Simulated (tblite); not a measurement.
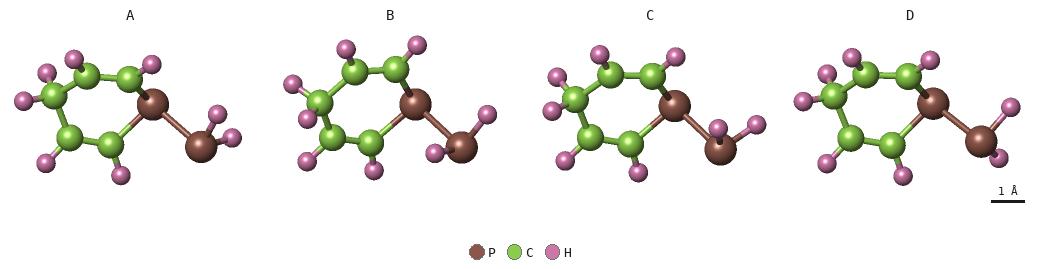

4 geometries from one relaxation of C₅H₈P₂, in shuffled order. A ball-and-stick model, seen from a free direction.

These are results of GFN2-xTB geometry optimisation, gas phase in tblite, not measurements. 

> Order the frames from highest to lowest energy.

B, C, A, D. They are steps 0, 69, 84, 131, at +7.66 kcal/mol, +1.93 kcal/mol, +0.94 kcal/mol relative to the last. The atom that moves furthest after the best rigid fit is an H atom (2.37 Å). By element the largest moves are H 2.37 Å, C 0.59 Å, P 0.44 Å. Near-neighbour distances that change, for instance: P–P 2.280 → 2.179 Å, C–C 1.354 → 1.326 Å, C–P 1.836 → 1.813 Å, H–P 1.417 → 1.395 Å. Among the angles between lasting bonds that change: C–P–C 102.4° → 96.3°, P–P–H 98.4° → 92.4°, C–C–C 128.6° → 123.6°. Among other motions, torsion angles change about P–P by about 120°. The energy falls by 7.66 kcal/mol in 131 geometry steps.

The GFN2-xTB geometry optimisation behind this (15 atoms in its input) needed 0.93 s of wall time on one thread of Intel Xeon Platinum 8488C, with a peak memory of 0.18 GiB. The host was shared with other jobs.
